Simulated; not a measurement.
# Random alloy of the fcc Cu-Al line, x = 0.25 (128 atoms): geometry optimisation, part 3 of 3

Aim: bring random alloy of the fcc Cu-Al line, x = 0.25 (128 atoms) to a nearby minimum of the energy and see what moves.

Kohn-Sham DFT, PBE, PAW (set soft_2), plane waves.

The cell: 96 Cu and 32 Al. The host structure and its lattice constant were typed by rule, without a check against the phase diagram.

So far. Step 3 (Cell and atoms relaxed): The relaxation changed the energy by -22.5 meV/atom, and atoms moved by 0.087 Å r.m.s., 0.2 Å at most. Step 6 (K-mesh 3×3×3): Forces differ from those of the single point at the relaxed geometry by 7.4 meV/Å r.m.s.; the energy by -0.56 meV/atom and the pressure by +0.035 GPa. It took 40 s and 11 cycles; the reference's time can't be set against it, since the two runs asked for unlike analyses.

## Step 7: Functional r2SCAN (500 eV)

The meta-GGA r2SCAN uses the kinetic energy density as well as the density and its gradient. Besides, the cutoff goes from 420 to 500 eV.

This step: Kohn-Sham DFT, r2SCAN, PAW (set soft_2), plane waves.

input.yaml reads:

```yaml
crystal:
  lattice:
    - [-7.3905, 7.39301, 7.35667]
    - [7.40281, -7.40404, 7.38001]
    - [7.41985, 7.43339, -7.3677]
  atoms:
    [... the 128 atom lines of step 5 ...]
kpoints:
  mp_grid: { grid: [2, 2, 2] }
hamiltonian:
  xc: r2scan
scf:
  occupations: { method: fermi_dirac, width: 0.1 }
output:
  forces: true
  stress: true
  populations: true
  dos:
    method: { smearing: { sigma: 0.08 } }
    de: 0.05
    projected: { site_lists: { Al: [Al], Cu: [Cu] } }
  eigenvalues: true
```

Command:

```sh
$ dft run input.yaml --threads 6 --pin off --max-ram 102400MiB --backend cuda --events-out ev --progress --plain --runs-dir out
```

Numbers of over 12 decimals in the logs are rounded to 6 here.

The program printed:

```text
[...]
GPU FFT provider: cuFFT
GPU libraries: cuBLAS 13.8.2, cuFFT 12.4.0, cuSOLVER 12.3.4
Crystal: 128 atoms, lattice volume = 1619.307 Å³
Basis set: ecut = 500 eV, 41091 PW (Γ), exchange–correlation on 384×384×384 points (64 copies of the dense FFT grid, shifted against one another)
Bands: 1152, of which v1, the nominal top of the filled ones, is band 960 counted from 1 (959 counted from 0)
Symmetry: 1 space group operations
[...]
k-points: 8
[...]
GPU buffer pool allocated for 884736 grid points (all kernels)
[...]
SCF iter   1: F=—  HF=-653910.638751 eV  |F-HF|=—  |Δ(HF+E_count)|=         —  Δρ=3.88e-2  dr2=1.57e1  dr2_τ=2.53e-1  ethr=1.77e-3  ⟨swp⟩=5.0  Hψ=32744  notcnv=0  defer=347
[...]
SCF iter  13: F=—  HF=-653908.447469 eV  |F-HF|=—  |Δ(HF+E_count)|=   1.85e-7  Δρ=4.12e-6  dr2=6.22e-7  dr2_τ=3.36e-9  ethr=1.07e-10  ⟨swp⟩=2.0  Hψ=12340  notcnv=0  defer=1090
SCF iter  14: F=-653908.447469 eV  HF=-653908.447469 eV  |F-HF|=7.19e-8  |Δ(HF+E_count)|=   1.13e-8  Δρ=2.23e-6  dr2=9.01e-8  dr2_τ=6.90e-10  ethr=5.21e-12  ⟨swp⟩=8.0  Hψ=39887  notcnv=0
SCF 1 converged in 14 iterations: F = -653908.447469 eV  dr2 = 9.01e-8
[...]
SCF converged after 14 iterations
Free energy (F): -653908.447469 eV
[...]
Internal energy: -653907.299637 eV  (E = F + TS)
E sigma→0 (E₀):  -653907.873553 eV
Entropy (-TS):   -1.147832 eV (-8.967 meV/atom)
Fermi energy:    14.371416 eV
[...]
Σ components = -653908.447469   (vs F -653908.447469, Δ=0.00e0)
--- Forces (eV/Å), atoms counted from 1 ---
  atom   1  Cu     0.01796016    -0.01656008     0.01881578
  atom   2  Cu    -0.00162991     0.03105670     0.02464760
  atom   3  Cu    -0.02424933     0.00932143    -0.02407614
  atom   4  Al    -0.04368798    -0.03683187     0.03022285
[...]
atom 128  Cu     0.02089399    -0.00195083    -0.03112822
  max |Σ_I F_I| component: 3.17e-5 eV/Å
--- Stress (GPa, compression-positive) ---
       -5.030670      -0.007355      -0.000411
       -0.007355      -5.013911       0.001669
       -0.000411       0.001669      -5.051687
  P = ⅓ Tr σ = -5.0321 GPa (-50.321 kbar)
--- Band table (eV; the first three rows and the last of 8) ---
[...]
--- Löwdin populations: 128 sites ---
  site symbol       q [e]
     0     Cu     18.4682
     1     Cu     18.5564
     2     Cu     18.5095
[...]
127     Cu     18.4905
  spilling = 0.007646 (of n_electrons = 1920.000000)
```

It took 31 s on 1 × NVIDIA H100 80GB HBM3 with 6 threads of AMD EPYC 7R13 (Zen 3), shared host; peak memory 6 GiB.

That memory is the host's; the program planned up to 44 GiB on the GPU.

Geometry and reference: those of the single point at the relaxed geometry.

Forces differ from those of the single point at the relaxed geometry by 21 meV/Å r.m.s.; the pressure by -5.1 GPa. It took 31 s and 14 cycles; the reference's time can't be set against it, since the two runs asked for unlike analyses.

## Step 8: Functional PBEsol

PBEsol restores the gradient expansion of exchange for slowly varying densities and usually gives shorter bonds in solids than PBE.

This step: Kohn-Sham DFT, PBEsol, PAW (set soft_2), plane waves.

input.yaml: that of step 7 with these lines changed.

```diff
@@ -10,3 +10,3 @@
 hamiltonian:
-  xc: r2scan
+  xc: pbesol
 scf:
```

The program printed:

```text
[...]
GPU FFT provider: cuFFT
GPU libraries: cuBLAS 13.8.2, cuFFT 12.4.0, cuSOLVER 12.3.4
Crystal: 128 atoms, lattice volume = 1619.307 Å³
Basis set: ecut = 420 eV, 31599 PW (Γ), exchange–correlation on 180×180×180 points (8 copies of the dense FFT grid, shifted against one another)
Bands: 1152, of which v1, the nominal top of the filled ones, is band 960 counted from 1 (959 counted from 0)
Symmetry: 1 space group operations
[...]
k-points: 8
[...]
GPU buffer pool allocated for 729000 grid points (all kernels)
[...]
SCF iter   1: F=—  HF=-649323.912571 eV  |F-HF|=—  |Δ(HF+E_count)|=         —  Δρ=1.41e-2  dr2=1.74e0  ethr=1.77e-3  ⟨swp⟩=5.0  Hψ=32750  notcnv=0  defer=474
[...]
SCF iter  10: F=—  HF=-649323.518272 eV  |F-HF|=—  |Δ(HF+E_count)|=   4.26e-7  Δρ=1.86e-6  dr2=1.45e-7  ethr=1.24e-10  ⟨swp⟩=2.0  Hψ=15517  notcnv=0  defer=1049
SCF iter  11: F=-649323.518272 eV  HF=-649323.518272 eV  |F-HF|=3.89e-8  |Δ(HF+E_count)|=   1.36e-8  Δρ=1.18e-6  dr2=3.49e-8  ethr=5.21e-12  ⟨swp⟩=8.9  Hψ=37173  notcnv=0
SCF 1 converged in 11 iterations: F = -649323.518272 eV  dr2 = 3.49e-8
[...]
SCF converged after 11 iterations
Free energy (F): -649323.518272 eV
[...]
Internal energy: -649322.285027 eV  (E = F + TS)
E sigma→0 (E₀):  -649322.901649 eV
Entropy (-TS):   -1.233245 eV (-9.635 meV/atom)
Fermi energy:    14.381841 eV
[...]
Σ components = -649323.518272   (vs F -649323.518272, Δ=0.00e0)
--- Forces (eV/Å), atoms counted from 1 ---
  atom   1  Cu     0.01623155    -0.02191400     0.03415198
  atom   2  Cu    -0.00172475     0.04978542     0.03892698
  atom   3  Cu    -0.03856265    -0.00147161    -0.02846088
  atom   4  Al    -0.07326790    -0.05529748     0.11140765
[...]
atom 128  Cu     0.03185718     0.00700670    -0.04990796
  max |Σ_I F_I| component: 2.68e-5 eV/Å
--- Stress (GPa, compression-positive) ---
       -6.051766       0.020672       0.011339
        0.020672      -6.043836      -0.010459
        0.011339      -0.010459      -6.086676
  P = ⅓ Tr σ = -6.0608 GPa (-60.608 kbar)
--- Band table (eV; the first three rows and the last of 8) ---
[...]
--- Löwdin populations: 128 sites ---
  site symbol       q [e]
     0     Cu     18.4768
     1     Cu     18.5617
     2     Cu     18.5154
[...]
127     Cu     18.4967
  spilling = 0.007586 (of n_electrons = 1920.000000)
```

Wall time 18 s (1 × NVIDIA H100 80GB HBM3 with 6 threads); peak memory 4.9 GiB; 50 s of CPU time.

That memory is the host's; the program planned up to 37.2 GiB on the GPU.

Geometry and reference: those of the single point at the relaxed geometry.

Forces differ from those of the single point at the relaxed geometry by 38 meV/Å r.m.s.; the pressure by -6.1 GPa.

## Step 9: The ladder side by side

Each row is set against the single point at the relaxed geometry (Kohn-Sham DFT, PBE, PAW (set soft_2), plane waves; r.m.s. force component 0.0111 eV/Å). Energies are set beside the reference only for runs with its functional, potentials and electron count. Times are for 1 × NVIDIA H100 80GB HBM3 with 6 threads of AMD EPYC 7R13 (Zen 3), shared host. The reference's time includes grids, which some other runs skip.

| run | Δ force, r.m.s. (meV/Å) | Δ energy (meV/atom) | Δ pressure (GPa) | cycles | time | host memory (GiB) | planned on the GPU (GiB) |
| --- | --- | --- | --- | --- | --- | --- | --- |
| reference | - | - | - | 11 | 19 s | 4.9 | 37 |
| k-mesh 3×3×3 | 7.38 | -0.561 | 0.0347 | 11 | 40 s | 5.1 | 62 |
| functional r2SCAN (500 eV) | 21.5 | - | -5.06 | 14 | 31 s | 6.0 | 44 |
| functional PBEsol | 37.8 | - | -6.09 | 11 | 18 s | 4.9 | 37 |

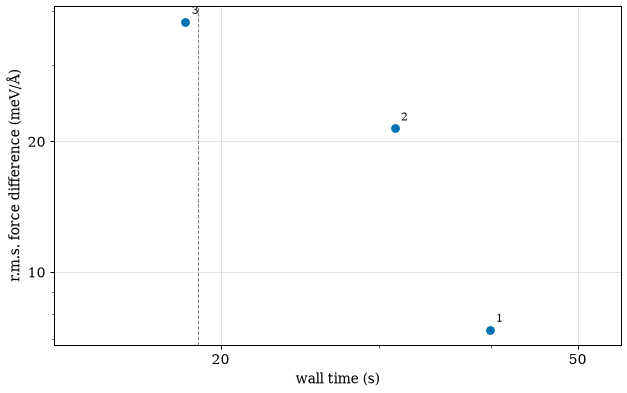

Force difference from the reference against wall time; the dashed line marks the reference's time. Points: 1 k-mesh 3×3×3; 2 functional r2SCAN (500 eV); 3 functional PBEsol.

## Step 10: What came out

| Property | Result |
| --- | --- |
| energy change in the relaxation | -22.52 meV/atom |
| r.m.s. displacement | 0.087 Å |
| largest displacement | 0.2 Å |
| free energy per atom | -5103.3880 eV/atom |
| density | 7.141 g/cm³ |
| pressure | 0.02835 GPa |
| r.m.s. force component | 0.01114 eV/Å |
| wall time of the 6 DFT runs | 2.5 min |

What this shows: Relaxation lowers the energy by 22.5 meV/atom and moves atoms by 0.087 Å r.m.s.; the r.m.s. force component goes from 0.31 to 0.011 eV/Å. Displacements are taken in the final cell, so they leave out its strain. By the final cutoffs no bond was broken or made. The cell shrank by 3.0 % in volume. From the first step to the last the energy fell by 2.882 eV, across changes of basis, and the largest move was 0.20 Å (Al4). The Al-Al bonds change most in mean length: from 2.636 Å (spread 0.031) to 2.741 Å (spread 0.060). With the cutoffs above, all Al atoms have 12 and all Cu atoms have 12 bonded neighbours. 115 levels are partly filled, by over 2 % (on the run's k-points), as in a metal.

Among the changes of functional, dispersion, potentials or spin set against this reference, functional PBEsol moves the forces most, by 38 meV/Å r.m.s.

[Logs are printed without paths, hosts, clocks, repeated set-up lines and the standing remarks that a program may print on its own settings, such as how far it seeks lower states.]

[Hosts, paths, dates, database ids (printed as entryN), source tags and the programs' standing remarks are cut or masked in the printed files.]
